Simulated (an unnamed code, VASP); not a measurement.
# Ru8CO (Ru(0001)): VASP beside the unnamed code, part 2 of 2

Wanted: the spread between two codes on one cell, functional and k mesh.  The structure shown is the end of the VASP relaxation below.

VASP 6.6.1 and the unnamed code.

So far: Starting point; VASP: relaxation, PBE.

### Step 3. The unnamed code: single point, PBE

Level of this step: the unnamed code beside VASP: Kohn-Sham DFT, plane waves, PBE (unnamed code).

The unnamed code runs on its default PAW (the set named soft_2) files.

The same cell, functional, mesh and smearing now go to the unnamed code, which takes its cutoff from its data sets.

Contents of input.yaml:

```yaml
crystal:
  lattice:
    - [5.43333387, 0.0, 0.0]
    - [2.71666693, 4.70540516, 0.0]
    - [0.0, 0.0, 21.41193555]
  atoms:
    - { symbol: Ru, position: [0.83333333, 0.33333333, 0.35027193] }
    - { symbol: Ru, position: [0.33333333, 0.33333333, 0.35027193] }
    - { symbol: Ru, position: [0.83333333, 0.83333333, 0.35027193] }
    - { symbol: Ru, position: [0.33333333, 0.83333333, 0.35027193] }
    - { symbol: Ru, position: [0.0, 0.0, 0.45009064] }
    - { symbol: Ru, position: [0.5, 0.0, 0.45009064] }
    - { symbol: Ru, position: [0.0, 0.5, 0.45009064] }
    - { symbol: Ru, position: [0.5, 0.5, 0.45009064] }
    - { symbol: Ru, position: [0.83363015, 0.3327397, 0.54880764] }
    - { symbol: Ru, position: [0.33363015, 0.3327397, 0.54880764] }
    - { symbol: Ru, position: [0.83606277, 0.82787445, 0.54922034] }
    - { symbol: Ru, position: [0.33606277, 0.82787445, 0.54922034] }
    - { symbol: Ru, position: [0.00319293, 0.99361415, 0.65037336] }
    - { symbol: Ru, position: [0.50319293, 0.99361415, 0.65037336] }
    - { symbol: Ru, position: [0.00280941, 0.49438118, 0.64563352] }
    - { symbol: Ru, position: [0.50280941, 0.49438118, 0.64563352] }
    - { symbol: C, position: [0.00149172, 0.99701655, 0.73871312] }
    - { symbol: C, position: [0.50149172, 0.99701655, 0.73871312] }
    - { symbol: O, position: [0.00026702, 0.99946596, 0.79303239] }
    - { symbol: O, position: [0.50026702, 0.99946596, 0.79303239] }
hamiltonian:
  xc: pbe
  pseudopotentials: { kind: paw }
kpoints:
  mp_grid: { grid: [6, 6, 1] }
scf:
  occupations: { method: methfessel_paxton, width: 0.15 }
  n_extra_bands: 9
efield:
  axis: 3
  dipole_correction: true
  ramp_width: 0.04
output:
  forces: true
  eigenvalues: true
  write_density: true
  write_potential: true
  elf: true
  volumetric_format: npy
```

Command:

```bash
dft run input.yaml --threads 8 --pin off --max-ram 18432MiB --backend cpu --events-out ev --progress --plain --runs-dir out
```

Numbers of over 12 decimals in the logs are rounded to 6 here.

The program printed:

```text
scf.n_extra_bands = 9 over 138 filled bands (N_el = 276.0): the run solves 147 bands
Engine: dft, aarch64-unknown-linux-gnu
Pseudopotentials: kind: paw
Pseudopotential: Ru, paw, valence charge 16, recommended cutoff 420 eV (normal), Ru.paw
Pseudopotential: C, paw, valence charge 4, recommended cutoff 420 eV (normal), C.paw
Pseudopotential: O, paw, valence charge 6, recommended cutoff 420 eV (normal), O.paw
Functional definition: PBE
  parameter kappa = 0.804
  parameter beta = 0.066725
  exchange = pbe_x(kappa = kappa, mu = beta*pi^2/3)
  correlation = pbe_c(beta = beta)
Crystal: 20 atoms, lattice volume = 547.418 Å³
Basis set: ecut = 420 eV, 10637 PW (Γ), exchange–correlation on 80×80×288 points (8 copies of the dense FFT grid, shifted against one another)
Bands: 147, of which v1, the nominal top of the filled ones, is band 138 counted from 1 (137 counted from 0)
Symmetry: 4 space group operations
Space group: Pm (ITA 6), of the structure as read, at distance tolerance 8.2e-5 Å
k-points: 13 of 36 (time reversal used)
Non-local potential: Ru, projectors of the file, l = 0: 3, l = 1: 2, l = 2: 2, l = 3: 1
Non-local potential: C, projectors of the file, l = 0: 2, l = 1: 2, l = 2: 1
Non-local potential: O, projectors of the file, l = 0: 2, l = 1: 2, l = 2: 1
PAW form: soft (Blöchl's): semilocal exchange-correlation on the pseudo side does not see the compensation charge
PAW one-centre angular grid: Ru, 590 points (default); XC on 64 Gauss nodes
PAW one-centre angular grid: C, 110 points (default); XC on 64 Gauss nodes
PAW one-centre angular grid: O, 110 points (default); XC on 64 Gauss nodes
Initial density: superposition of atomic densities (neutral atoms: chi_scale 0, normalization atom), corrected by the library's trained network
Initial wavefunctions: pseudopotential atomic-orbital guess
Functional: x = pbe(κ = 0.804, μ = 0.219515), c = pbe(β = 0.066725)
SCF iter   1: F=—  HF=-95687.329040 eV  |F-HF|=—  |Δ(HF+E_count)|=         —  Δρ=1.60e-2  dr2=1.18e1  ethr=1.77e-3  p=-0.087 e·Å  D=-2.86e-2 V/Å  ΔV_dip=0.61 eV  dr2_dipole=3.18e0  V_vac-E_F(+/−)=5.46/4.85 eV  ⟨swp⟩=6.4  Hψ=7991  notcnv=0
efield: sawtooth ramp at fractional position 0.0517 (placed from the atoms, in the widest stretch of the axis that holds none; the zero of the levels goes with the place), width 0.0400; the density the first Hamiltonian is built on has a dipole p = -0.087 e·Å; the dipole correction subtracts the counter field D = -2.86e-2 V/Å, which shifts the + side's vacuum level by +0.61 eV against the − side's; the planar-averaged density in the ramp window peaks in size at 1.1e-4 e/Å³
preconditioner: auto → LDOS  [metal: Δε(μ)=0.027 eV  Ē_g=4.546 eV  σ=0.150 eV  W_gap=0.15  n_scr=124 (ndim 8)  ℏωp=19.3 eV  f_vac=0.478  D(μ)=17.52/eV (n_scr^D=124)  β→1.0]
SCF iter   2: F=—  HF=-95687.020187 eV  |F-HF|=—  |Δ(HF+E_count)|=   3.09e-1  S|Δr|=    0.00e0  Δρ=8.32e-3  dr2=7.68e-1  ethr=1.77e-3  p=-0.175 e·Å  D=-5.77e-2 V/Å  ΔV_dip=1.24 eV  dr2_dipole=2.85e-2  V_vac-E_F(+/−)=6.16/4.93 eV  ⟨swp⟩=2.0  Hψ=2456  notcnv=0  defer=5
SCF iter   3: F=—  HF=-95686.982083 eV  |F-HF|=—  |Δ(HF+E_count)|=   3.81e-2  S|Δr|=    0.00e0  Δρ=2.27e-3  dr2=6.08e-2  ethr=2.78e-4  p=-0.156 e·Å  D=-5.17e-2 V/Å  ΔV_dip=1.11 eV  dr2_dipole=1.25e-2  V_vac-E_F(+/−)=6.15/5.04 eV  ⟨swp⟩=2.0  Hψ=2942  notcnv=0  defer=1
SCF iter   4: F=—  HF=-95686.977694 eV  |F-HF|=—  |Δ(HF+E_count)|=   4.39e-3  S|Δr|=    0.00e0  Δρ=6.60e-4  dr2=1.56e-2  ethr=2.20e-5  p=-0.156 e·Å  D=-5.15e-2 V/Å  ΔV_dip=1.10 eV  dr2_dipole=3.46e-3  V_vac-E_F(+/−)=6.14/5.04 eV  ⟨swp⟩=2.0  Hψ=2889  notcnv=0
SCF iter   5: F=—  HF=-95686.977047 eV  |F-HF|=—  |Δ(HF+E_count)|=   6.47e-4  S|Δr|=    0.00e0  Δρ=2.66e-4  dr2=1.15e-3  ethr=5.64e-6  p=-0.155 e·Å  D=-5.11e-2 V/Å  ΔV_dip=1.09 eV  dr2_dipole=1.87e-4  V_vac-E_F(+/−)=6.14/5.05 eV  ⟨swp⟩=2.3  Hψ=2913  notcnv=0
SCF iter   6: F=—  HF=-95686.977041 eV  |F-HF|=—  |Δ(HF+E_count)|=   5.95e-6  S|Δr|=    0.00e0  Δρ=9.10e-5  dr2=7.08e-5  ethr=4.17e-7  p=-0.154 e·Å  D=-5.08e-2 V/Å  ΔV_dip=1.09 eV  dr2_dipole=2.49e-6  V_vac-E_F(+/−)=6.14/5.06 eV  ⟨swp⟩=2.4  Hψ=2992  notcnv=0
SCF iter   7: F=—  HF=-95686.978221 eV  |F-HF|=—  |Δ(HF+E_count)|=   1.18e-3  S|Δr|=    0.00e0  Δρ=3.58e-5  dr2=1.63e-5  ethr=2.57e-8  p=-0.153 e·Å  D=-5.07e-2 V/Å  ΔV_dip=1.09 eV  dr2_dipole=3.14e-6  V_vac-E_F(+/−)=6.14/5.06 eV  ⟨swp⟩=2.6  Hψ=3353  notcnv=0
SCF iter   8: F=—  HF=-95686.978231 eV  |F-HF|=—  |Δ(HF+E_count)|=   1.06e-5  S|Δr|=    0.00e0  Δρ=1.27e-5  dr2=1.23e-6  ethr=5.92e-9  p=-0.153 e·Å  D=-5.07e-2 V/Å  ΔV_dip=1.09 eV  dr2_dipole=1.49e-7  V_vac-E_F(+/−)=6.14/5.06 eV  ⟨swp⟩=2.4  Hψ=3021  notcnv=0
SCF iter   9: F=—  HF=-95686.978233 eV  |F-HF|=—  |Δ(HF+E_count)|=   2.09e-6  S|Δr|=    0.00e0  Δρ=4.53e-6  dr2=1.65e-7  ethr=4.44e-10  p=-0.153 e·Å  D=-5.07e-2 V/Å  ΔV_dip=1.09 eV  dr2_dipole=1.59e-11  V_vac-E_F(+/−)=6.14/5.06 eV  ⟨swp⟩=2.7  Hψ=3382  notcnv=0
SCF iter  10: F=-95686.978234 eV  HF=-95686.978234 eV  |F-HF|=8.33e-8  |Δ(HF+E_count)|=   2.68e-7  S|Δr|=    0.00e0  Δρ=1.92e-6  dr2=2.89e-8  ethr=3.62e-11  p=-0.153 e·Å  D=-5.07e-2 V/Å  ΔV_dip=1.09 eV  dr2_dipole=4.54e-10  V_vac-E_F(+/−)=6.14/5.06 eV  ⟨swp⟩=13.9  Hψ=16836  notcnv=0
WARN: efield: at this solve's end the planar-averaged density reaches 1.65e-5 e/Å³ inside the ramp window [0.0049, 0.1384] (bound 1e-5 e/Å³); the window's nearer edge stands 4.54 Å from this solve's nearest atom along the axis. Its work functions, free energy, forces, stress, dipole, levels and responses can be off, and this figure does not tell by how much. A short vacuum, a low `basis.ecutwfc` or `basis.ecutrho_ratio` and negative occupations (`scf.occupations.method`) can put density there. See the manual's quickstart, § The vacuum guard
SCF 1 converged in 10 iterations: F = -95686.978234 eV  dr2 = 2.89e-8
  greatest PAW one-centre occupation: 0.998 electrons in one spin orbital (limit 2), on the Ru atom at site 15 (counted from 0), in its partial waves of l = 0
WARN: The output density's exchange-correlation potential varies sharply where the density is thin. Do not read a vacuum level from v_tot or v_xc, or from such a field of the output density. On a cell that repeats whose density bears no net charge and no dipole along the vacuum's axis use v_es (v_loc + v_h of the components); under efield.dipole_correction with no amplitude use v_es + v_field, which holds any externa [...]
SCF converged after 10 iterations
Stability not checked: this state was not tested for a lower state beside it, because cold or Methfessel-Paxton smearing, or corrected tetrahedra, fill the levels in a way that the test cannot read (fill_not_monotonic; see scf.lower_state_search)
Free energy (F): -95686.978234 eV
Harris-Foulkes:  -95686.978234 eV  (|F-HF|=8.33e-8)
Internal energy: -95686.978712 eV  (E = F + TS)
E sigma→0 (E₀):  -95686.978353 eV
Entropy (-TS):   0.000478 eV (0.024 meV/atom)
Fermi energy:    6.766065 eV
Dipole field:    D = -0.050679 V/Å  (p = -0.153315 e·Å, saw-weighted, corrected)
Work function:   Φ+ = 6.1439 eV   Φ− = 5.0586 eV
Levels:          The Fermi level and band energies are counted from a zero that moves with the ramp; work functions are not
Vacuum region:   at the solve's end the planar-averaged density reaches 1.65e-5 e/Å³ inside the ramp window [0.0049, 0.1384] (bound 1e-5 e/Å³)
--- Per-component energies (eV) ---
  E_band       = -5155.351264
  E_kinetic    = 8728.307008
  E_local      = -321206.450952  (includes V_loc(G=0)·N_el)
  E_nonlocal   = 5646.718850
  E_hartree    = 154718.258099
  E_xc         = -3275.975651
  E_vxc        = -4112.112286  (∫ρ·V_xc dr)
  E_paw        = -55886.726674  (= ΣΔE_a)
  E_vpaw       = -3632.590576  (= ΣTr[D̂ρ^β])
  E_aug_tail   = 0.001850  (compensation charges beyond the density's cutoff)
  E_efield     = 0.003885  (sawtooth field / dipole correction)
  E_vefield    = -15.745765  (∫n·V_field dr)
  E_ewald      = 115588.884873
  E_smearing   = 0.000478  (= −TS)
  E_closure    = 0.000000  (closes the sum)
  Σ components = -95686.978234   (vs F -95686.978234, Δ=0.00e0)
--- Forces (eV/Å), atoms counted from 1 ---
  atom   1  Ru    -0.00000000     0.05624973     0.64307988
  atom   2  Ru    -0.00000000     0.05624973     0.64307988
  atom   3  Ru     0.00000000    -0.06159414     0.39152662
  atom   4  Ru     0.00000000    -0.06159414     0.39152662
  atom   5  Ru    -0.00000000     0.01677916    -0.49375917
  atom   6  Ru    -0.00000000     0.01677916    -0.49375917
  atom   7  Ru    -0.00000000     0.02007773    -0.82450086
  atom   8  Ru    -0.00000000     0.02007773    -0.82450086
  atom   9  Ru     0.00000000    -0.00732115    -0.00519488
  atom  10  Ru     0.00000000    -0.00732115    -0.00519488
  atom  11  Ru    -0.00000000     0.00857559     0.00757244
  atom  12  Ru    -0.00000000     0.00857559     0.00757244
  atom  13  Ru     0.00000000    -0.00123878     0.13818487
  atom  14  Ru     0.00000000    -0.00123878     0.13818487
  atom  15  Ru     0.00000000    -0.00855459     0.11392952
  atom  16  Ru     0.00000000    -0.00855459     0.11392952
  atom  17  C      0.00000000    -0.00661062     0.76562413
  atom  18  C      0.00000000    -0.00661062     0.76562413
  atom  19  O      0.00000000    -0.01636199    -0.73647770
  atom  20  O      0.00000000    -0.01636199    -0.73647770
  max |Σ_I F_I| component: 3.03e-5 eV/Å
--- Band table (eV; the first three rows and the last of 13) ---
  k-point 0: bands = [... 134 lower, 6.9704, 7.4634, 7.6148, 7.6213, 7.7505, 7.7849, 7.8951, 7.9207, ... 5 higher]
  k-point 1: bands = [... 134 lower, 6.8647, 6.9409, 7.1873, 7.3268, 7.3844, 7.6052, 7.6079, 7.7960, ... 5 higher]
  k-point 2: bands = [... 134 lower, 6.3231, 6.4018, 6.4196, 6.7213, 6.7351, 7.0550, 7.0635, 7.1793, ... 5 higher]
  k-point 12: bands = [... 134 lower, 6.1708, 6.1993, 6.4121, 6.5311, 6.6096, 6.7069, 6.7724, 6.9413, ... 5 higher]
```

Wall time 41 s (8 threads of Arm Neoverse N1, shared host); peak memory 3.4 GiB; 5.3 min of CPU time.

### Step 4. Side by side

Known differences besides the PAW data sets themselves: the data sets hold 276 valence electrons in the unnamed code (default PAW (the set named soft_2) files) and 148 in VASP; the cutoff is 420 eV in the unnamed code and 440 eV in VASP (PREC = Normal, projectors in real space). Total energies have different zeros and are not compared.

Forces on 10 of the 20 atoms, picked by the larger force of the two programs (eV/Å; atoms numbered as in POSCAR):

| atom | unnamed code x, y, z | VASP x, y, z |
| --- | --- | --- |
| Ru1 | 0.000, 0.056, 0.643 | 0.000, 0.057, 0.760 |
| Ru2 | 0.000, 0.056, 0.643 | 0.000, 0.057, 0.760 |
| Ru3 | 0.000, -0.062, 0.392 | 0.000, -0.060, 0.508 |
| Ru4 | 0.000, -0.062, 0.392 | 0.000, -0.060, 0.508 |
| Ru7 | 0.000, 0.020, -0.825 | 0.000, 0.021, -0.803 |
| Ru8 | 0.000, 0.020, -0.825 | 0.000, 0.021, -0.803 |
| C17 | 0.000, -0.007, 0.766 | 0.000, -0.014, 0.019 |
| C18 | 0.000, -0.007, 0.766 | 0.000, -0.014, 0.019 |
| O19 | 0.000, -0.016, -0.736 | 0.000, -0.007, 0.017 |
| O20 | 0.000, -0.016, -0.736 | 0.000, -0.007, 0.017 |

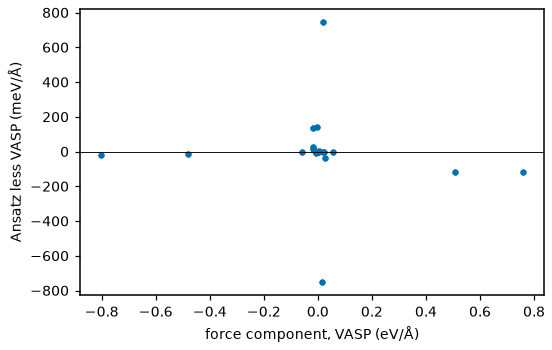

Difference of the force components against their size.

The forces differ by 199 meV/Å r.m.s., which is 83.3 % of the r.m.s. force of 0.24 eV/Å (both taken over all components, held atoms included).

### Step 5. Looking for the cause

The difference is large enough to ask for its cause, so further runs change the set-up of one program at a time, as the table lists.

| run | r.m.s. force difference (% of the r.m.s. force) |
| --- | --- |
| as above | 83 |
| unnamed code's larger PAW set (cutoff 900 eV) | 83 |
| norm-conserving potentials (cutoff 1240 eV) | 87 |

Wall times of the further runs, in the table's order: the unnamed code 2.6 min and the unnamed code 2.7 min, on 8 threads of Arm Neoverse N1, shared host.

### Step 6. Summary of results

| Property | Result |
| --- | --- |
| r.m.s. force difference (single point, PBE) | 83 % of the r.m.s. force |

In words: The r.m.s. force difference is 83 % of the r.m.s. force (single point, PBE), beyond the 3 % picked in this series as the mark of a large difference. For single point, PBE: no further run halves the r.m.s. force difference; only the unnamed code's side was varied, and the unnamed code's runs with other potentials lie closer to each other than to VASP, which for this quantity points to VASP's side; this was not tested here. Differences of this kind measure data sets and numerical settings, not the functional's error against experiment.

[Lines on the potential files, build, host, timing and source positions are cut from VASP's logs without a mark.]

[Logs are printed without paths, hosts, clocks, repeated set-up lines and the standing remarks that a program may print on its own settings, such as how far it seeks lower states.]

[Hosts, paths, dates, database ids (printed as entryN), source tags and the programs' standing remarks are cut or masked in the printed files.]
